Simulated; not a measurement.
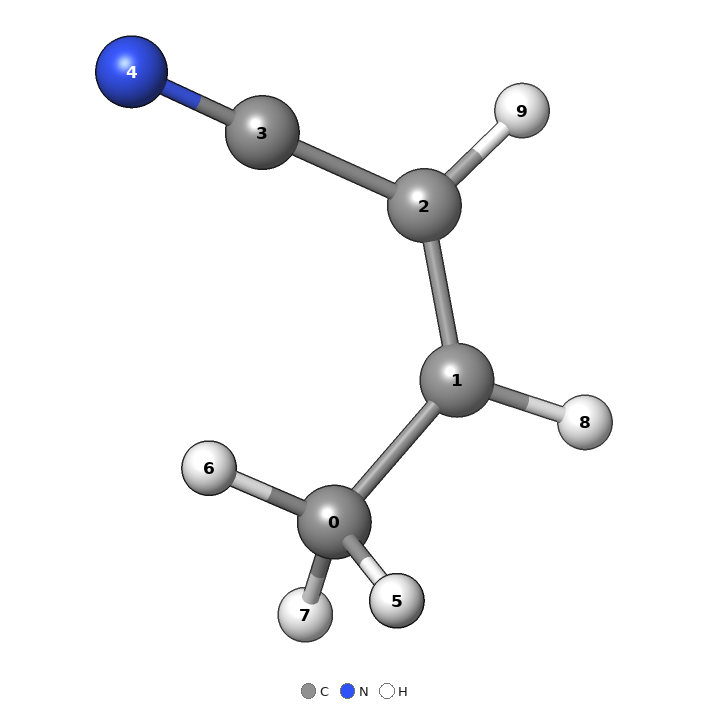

The structure as it stands in the input. Atoms are numbered from 0, in the order of the input.

Input:

```yaml
crystal:
  periodic: [false, false, false]
  atoms:
    - {symbol: C, position_ang: [-0.926939, -0.810019, 0.417630]}
    - {symbol: C, position_ang: [0.390849, -0.178198, 0.665612]}
    - {symbol: C, position_ang: [1.008584, 0.687719, -0.140913]}
    - {symbol: C, position_ang: [0.454023, 1.119953, -1.376673]}
    - {symbol: N, position_ang: [0.014793, 1.477691, -2.380499]}
    - {symbol: H, position_ang: [-1.623289, -0.564825, 1.225528]}
    - {symbol: H, position_ang: [-1.362908, -0.491165, -0.529440]}
    - {symbol: H, position_ang: [-0.830069, -1.900046, 0.411299]}
    - {symbol: H, position_ang: [0.899640, -0.444303, 1.588124]}
    - {symbol: H, position_ang: [1.975305, 1.103193, 0.119342]}
basis:
  gaussian: {orbitals: "6-31G*"}
magnetization: {spin_polarized: true, initial_magnetization: 0}
hamiltonian: {xc: {name: BLYP}}
md: {timestep: 0.5 fs, n_steps: 50, ensemble: nvt_langevin, temperature: 1500, initial_velocities: maxwell_boltzmann, friction: 0.01, seed: 318}
```

It was started with:

```sh
dft run in.yaml --threads 4 --pin off --events-out ev --progress --plain --max-ram 10444MiB
```

Output (its end):

```
mean field -5715.31377789 eV, -210.0339073585 hartree, gradient 2.3e-5 eV, S^2 0.000000; 1 other end points of the search recorded, 0 dependent functions left out
the calculation of the forces begins
reference -5715.31404130 eV, -210.0339170389 hartree; 18, 18 occupied and 67, 67 virtual orbitals, 1052 factors
md step    50: t =    25.00 fs  T =   904.4 K  F+E_penalty+E_count = -5715.31377789 eV  E_kin = 1.169075 eV  (36 SCF iters)
Total energy: -5715.31404130 eV, -210.0339170389 hartree
Atom 0 at    -0.941574    -0.925664     0.425039 Å, force    -1.229137    -3.709852     2.557218 eV/Å
Atom 1 at     0.299344    -0.254518     0.687790 Å, force     0.947500     2.645421     1.470336 eV/Å
Atom 2 at     0.827519     0.696430    -0.149775 Å, force    -0.890600     0.607310     0.010953 eV/Å
Atom 3 at     0.313399     1.097622    -1.465188 Å, force     0.633155    -0.121655     0.076178 eV/Å
Atom 4 at     0.136002     1.598549    -2.525329 Å, force    -0.181363    -0.494896     0.686691 eV/Å
Atom 5 at    -1.901199    -0.519439     0.901662 Å, force     1.296572    -0.385216     0.338517 eV/Å
Atom 6 at    -1.219887    -0.953932    -0.554235 Å, force    -0.520529     0.037247    -3.510988 eV/Å
Atom 7 at    -0.774439    -2.073213     0.710285 Å, force    -0.879990     1.852348    -0.151729 eV/Å
Atom 8 at     0.610010    -0.296719     1.794463 Å, force     0.202187     0.112657    -1.607629 eV/Å
Atom 9 at     1.463829     1.509082     0.221123 Å, force     0.622206    -0.543364     0.130452 eV/Å
Dipole moment:    -0.008597    -0.328056     0.759301 e Å
```

Self-consistency was reached.

Timing: a run of the calculation behind this (10 atoms in its input) took 52 s (wall time) on 4 threads of AMD EPYC 7R43. The host was shared, so the time is rough. The program was a development build.
